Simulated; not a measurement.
NbSeF3: geometry relaxation

NbSeF3, SMILES [F][Nb]([F])([F])=[Se], computed with HF/3-21G, RHF, sfX2C.

The geometry comes from this level: GFN2-xTB. Figures and captions count atoms from 1; the log counts them from 0 in places.

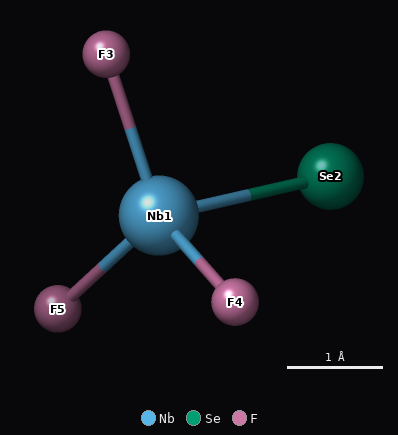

Figure 1. The input geometry (ball-and-stick view, seen at a tilt; atoms are numbered from 1 in the order of the input). Sticks mark near contacts. Bond lengths as drawn: F–Nb 1.82 to 1.83 Å and Nb–Se 2.30 Å.

### Input file
```yaml
crystal:
  periodic: [false, false, false]
  atoms:
    - {symbol: Nb, position_ang: [0.000910, -0.000070, -0.251920]}
    - {symbol: Se, position_ang: [0.007770, -0.013360, 2.051160]}
    - {symbol: F, position_ang: [1.790250, 0.009630, -0.609310]}
    - {symbol: F, position_ang: [-0.902460, 1.551950, -0.581610]}
    - {symbol: F, position_ang: [-0.896470, -1.548140, -0.608320]}
basis:
  gaussian:
    orbitals: 3-21G.json
hamiltonian:
  xc: hf
  pseudopotentials: {relativity: scalar}
accuracy: low
relax:
  escape_saddle: false
output: {orbitals: {seedname: orbitals}}
```

Hardware: 1 thread of Intel Xeon @ 2.70GHz, 189 GiB of memory available, shared host.

Run as:
```bash
dft run molecule.yaml --threads 1 --pin off --max-ram 3480MiB --events-out events.jsonl --progress --plain --runs-dir runs
```

### The program's output
```
The last accepted step is kept in runs//last_step.txt (removed where the run ends without a failure and the disk answers)
Functional definition: HF
  name "HF"
  exchange = exact_x
  correlation = 0
1003 factors; integrals over basis functions are off by at most 4.0e-4 eV
mean field evaluation 1: about -176588.5936 eV, gradient 5.8e1 eV
mean field evaluation 2: about -176588.7144 eV, gradient 5.8e1 eV
mean field evaluation 4: about -176597.5153 eV, gradient 1.5e1 eV
mean field evaluation 8: about -176597.9361 eV, gradient 7.3e-1 eV
mean field evaluation 16: about -176584.2814 eV, gradient 4.2e1 eV
mean field -176597.94605245 eV, -6489.8548150403 hartree, gradient 3.6e-5 eV, S^2 0.000000; 0 other end points of the search recorded, 0 dependent functions left out
the calculation of the forces begins
reference -176597.94605245 eV, -6489.8548150403 hartree; 51, 51 occupied and 38, 38 virtual orbitals, 1003 factors
relax step   1: F+E_penalty+E_count = -176597.94605245 eV  Δ(F+E_penalty+E_count) = +0.000e0 eV  max|allowed force component| = 2.577e0 eV/Å  Δτ_max = 0.0000 Å  (59 SCF iters, accepted)
these checks for a lower state are left out or cut short: starts, cluster_reference, orbital_swaps, neighbouring_geometries, increment
1003 factors; integrals over basis functions are off by at most 3.9e-4 eV
mean field evaluation 32: about -176598.0658 eV, gradient 2.7e-4 eV
mean field -176598.06584389 eV, -6489.8592172947 hartree, gradient 1.6e-5 eV, S^2 0.000000; 0 other end points of the search recorded, 0 dependent functions left out
the calculation of the forces begins
reference -176598.06584389 eV, -6489.8592172947 hartree; 51, 51 occupied and 38, 38 virtual orbitals, 1003 factors
relax step   2: F+E_penalty+E_count = -176598.06584389 eV  Δ(F+E_penalty+E_count) = -1.198e-1 eV  max|allowed force component| = 2.977e0 eV/Å  Δτ_max = 0.1947 Å  (53 SCF iters, accepted)
these checks for a lower state are left out or cut short: starts, cluster_reference, orbital_swaps, neighbouring_geometries, increment
1003 factors; integrals over basis functions are off by at most 3.9e-4 eV
mean field -176598.16540042 eV, -6489.8628759297 hartree, gradient 1.4e-5 eV, S^2 0.000000; 0 other end points of the search recorded, 0 dependent functions left out
the calculation of the forces begins
reference -176598.16540042 eV, -6489.8628759297 hartree; 51, 51 occupied and 38, 38 virtual orbitals, 1003 factors
relax step   3: F+E_penalty+E_count = -176598.16540042 eV  Δ(F+E_penalty+E_count) = -9.956e-2 eV  max|allowed force component| = 2.915e-1 eV/Å  Δτ_max = 0.0464 Å  (47 SCF iters, accepted)
these checks for a lower state are left out or cut short: starts, cluster_reference, orbital_swaps, neighbouring_geometries, increment
1003 factors; integrals over basis functions are off by at most 3.9e-4 eV
mean field -176598.16722513 eV, -6489.8629429866 hartree, gradient 1.5e-5 eV, S^2 0.000000; 0 other end points of the search recorded, 0 dependent functions left out
the calculation of the forces begins
reference -176598.16722513 eV, -6489.8629429866 hartree; 51, 51 occupied and 38, 38 virtual orbitals, 1003 factors
relax step   4: F+E_penalty+E_count = -176598.16722513 eV  Δ(F+E_penalty+E_count) = -1.825e-3 eV  max|allowed force component| = 6.018e-2 eV/Å  Δτ_max = 0.0058 Å  (48 SCF iters, accepted)
these checks for a lower state are left out or cut short: starts, cluster_reference, orbital_swaps, neighbouring_geometries, increment
1003 factors; integrals over basis functions are off by at most 3.9e-4 eV
mean field -176598.16735721 eV, -6489.8629478404 hartree, gradient 1.5e-5 eV, S^2 0.000000; 0 other end points of the search recorded, 0 dependent functions left out
the calculation of the forces begins
reference -176598.16735721 eV, -6489.8629478404 hartree; 51, 51 occupied and 38, 38 virtual orbitals, 1003 factors
relax step   5: F+E_penalty+E_count = -176598.16735721 eV  Δ(F+E_penalty+E_count) = -1.321e-4 eV  max|allowed force component| = 1.377e-3 eV/Å  Δτ_max = 0.0015 Å  (51 SCF iters, accepted)
1003 factors; integrals over basis functions are off by at most 3.9e-4 eV
mean field evaluation 64: about -176598.1648 eV, gradient 1.2e0 eV
```

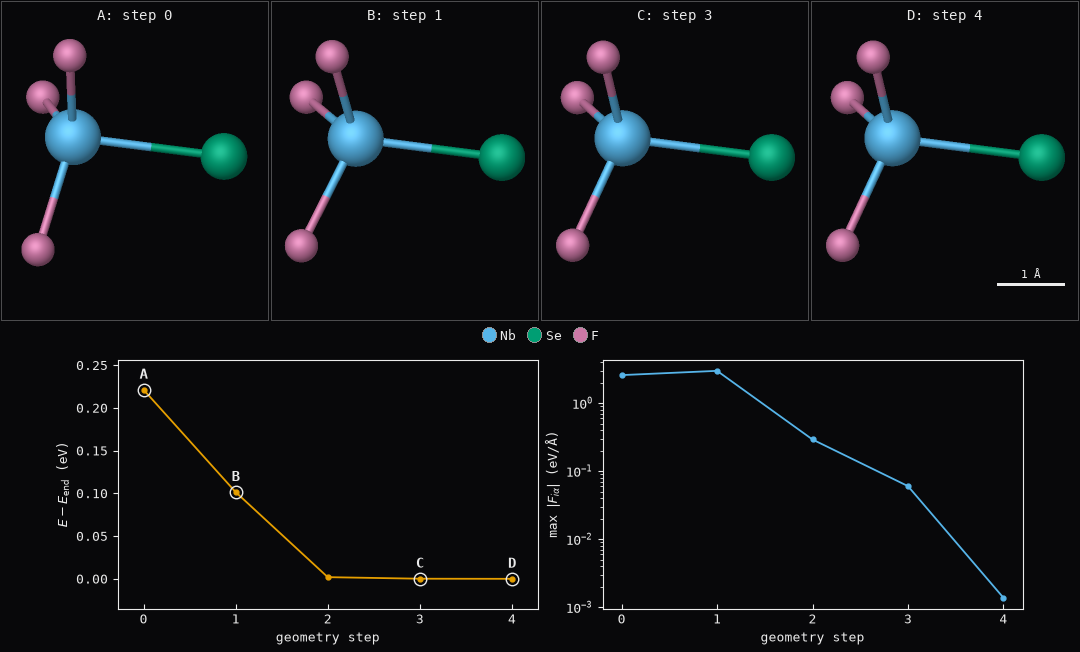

Figure 2. Frames of the relaxation (ball-and-stick view, seen at a tilt) above the curves, on which the letters mark them (the first geometry is step 0 here and step 1 in the log).

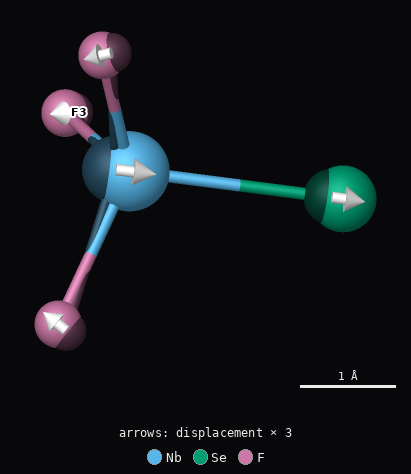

Figure 3. Start (faint) and end (solid) with the displacements as white arrows, magnified 3 times (ball-and-stick view, seen at a tilt). The two geometries are laid on each other by the best rigid fit. The atom that moves furthest after the best rigid fit is Nb1 (0.14 Å). By element the largest moves are Nb 0.14 Å, Se 0.12 Å, F 0.11 Å. Distances before and after: Nb1–Se2 2.303 → 2.279 Å, Nb1–F3 1.825 → 1.830 Å, Nb1–F4 1.826 → 1.830 Å. Among the angles that change: Se2–Nb1–F3 101.1° → 108.5°, F3–Nb1–F5 116.7° → 110.5°, F3–Nb1–F4 116.4° → 110.4°. After 4 geometry steps the energy has fallen by 0.221 eV. The largest force component goes from 2.6 to 0.0014 eV/Å. (Atoms are counted from 1 in the order of the input.)

```
mean field -176598.16735721 eV, -6489.8629478404 hartree, gradient 1.5e-5 eV, S^2 0.000000; 1 other end points of the search recorded, 0 dependent functions left out
the calculation of the forces begins
reference -176598.16735721 eV, -6489.8629478404 hartree; 51, 51 occupied and 38, 38 virtual orbitals, 1003 factors
Total energy: -176598.16735721 eV, -6489.8629478404 hartree
Relativity: scalar
Atom 0 at    -0.000368     0.000750    -0.107480 Å, force    -0.000376     0.000025     0.000800 eV/Å
Atom 1 at     0.010177    -0.016568     2.171051 Å, force    -0.000214     0.000289    -0.001377 eV/Å
Atom 2 at     1.732588     0.009646    -0.695737 Å, force    -0.000068    -0.000402    -0.000122 eV/Å
Atom 3 at    -0.874635     1.505910    -0.672613 Å, force     0.000070     0.000542     0.000626 eV/Å
Atom 4 at    -0.867762    -1.499728    -0.695221 Å, force     0.000589    -0.000454     0.000073 eV/Å
Dipole moment:    -0.000591     0.001292    -0.193900 e Å
```

### Trajectory as extended XYZ (Å, eV, eV/Å), 5 frames, from step=1 to step=5
```
5
Properties=species:S:1:pos:R:3:forces:R:3 step=1 energy=-176597.94605
Nb    0.0009   -0.0001   -0.2519   -0.0250   0.0415   2.5771
Se    0.0078   -0.0134    2.0512    0.0097  -0.0098  -0.6043
F     1.7902    0.0096   -0.6093    0.2851   0.0026  -0.6540
F    -0.9025    1.5519   -0.5816   -0.1245   0.2185  -0.6609
F    -0.8965   -1.5481   -0.6083   -0.1452  -0.2528  -0.6580
5
Properties=species:S:1:pos:R:3:forces:R:3 step=2 energy=-176598.06584
Nb    0.0005   -0.0002   -0.0572   -0.0316   0.0443  -2.9766
Se    0.0106   -0.0168    2.1725    0.0052  -0.0098   1.3280
F     1.7427    0.0106   -0.7124   -0.9826  -0.0095   0.5492
F    -0.8800    1.5135   -0.6904    0.5104  -0.8738   0.5477
F    -0.8739   -1.5071   -0.7125    0.4986   0.8488   0.5517
5
Properties=species:S:1:pos:R:3:forces:R:3 step=3 energy=-176598.16540
Nb    0.0000    0.0006   -0.1036   -0.0054   0.0065  -0.2915
Se    0.0108   -0.0172    2.1724   -0.0016   0.0019   0.0427
F     1.7370    0.0104   -0.6968   -0.1997  -0.0029   0.0810
F    -0.8769    1.5086   -0.6753    0.1041  -0.1763   0.0856
F    -0.8708   -1.5024   -0.6967    0.1026   0.1708   0.0823
5
Properties=species:S:1:pos:R:3:forces:R:3 step=4 energy=-176598.16723
Nb   -0.0002    0.0006   -0.1066   -0.0023   0.0024  -0.0255
Se    0.0099   -0.0163    2.1699    0.0011  -0.0014   0.0602
F     1.7313    0.0096   -0.6959    0.0427  -0.0002  -0.0114
F    -0.8739    1.5047   -0.6721   -0.0208   0.0365  -0.0119
F    -0.8671   -1.4986   -0.6953   -0.0206  -0.0373  -0.0114
5
Properties=species:S:1:pos:R:3:forces:R:3 step=5 energy=-176598.16736
Nb   -0.0004    0.0008   -0.1075   -0.0004   0.0000   0.0008
Se    0.0102   -0.0166    2.1711   -0.0002   0.0003  -0.0014
F     1.7326    0.0096   -0.6957   -0.0001  -0.0004  -0.0001
F    -0.8746    1.5059   -0.6726    0.0001   0.0005   0.0006
F    -0.8678   -1.4997   -0.6952    0.0006  -0.0005   0.0001
```

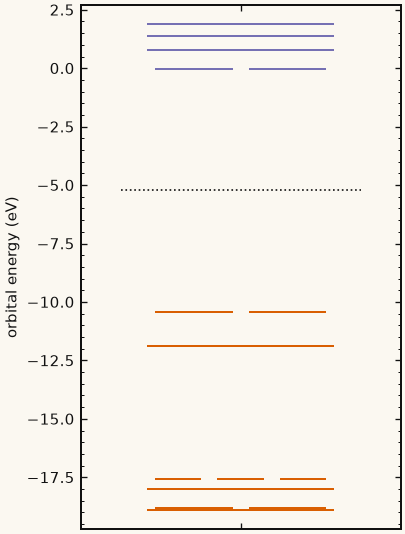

Figure 4. Orbital energies near the frontier; the dotted line parts filled from empty levels, and levels within 0.02 eV of each other stand side by side. Highest filled −10.42 eV, lowest empty −0.03 eV, 10.39 eV apart.

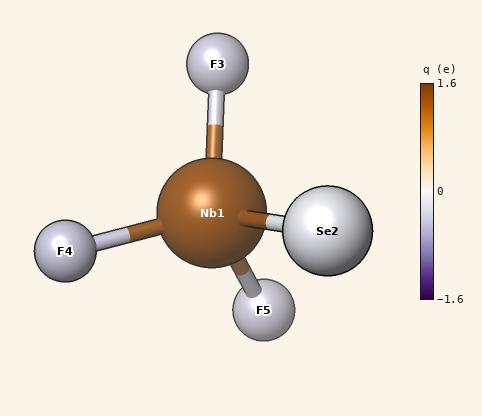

Figure 5. Mulliken charges, as the colour of each atom (ball-and-stick view, seen at a tilt; atoms are numbered from 1 in the order of the input). By element: Nb +1.48, Se −0.12 and F −0.45 e.

### Key numbers

| quantity | value |
| --- | --- |
| outcome | converged |
| total energy | −6489.862948 hartree |
| basis functions | 89 |
| largest force | 0.001 eV/Å |
| SCF solution under orbital rotations | stable |
| HOMO | −10.42 eV |
| LUMO | −0.03 eV |
| dipole moment | 0.93 D |
| wall time | 30 s |
| peak memory | 0.23 GiB |

### Remarks

Notes on the run: basis not made for relativity. The input asks for low accuracy.
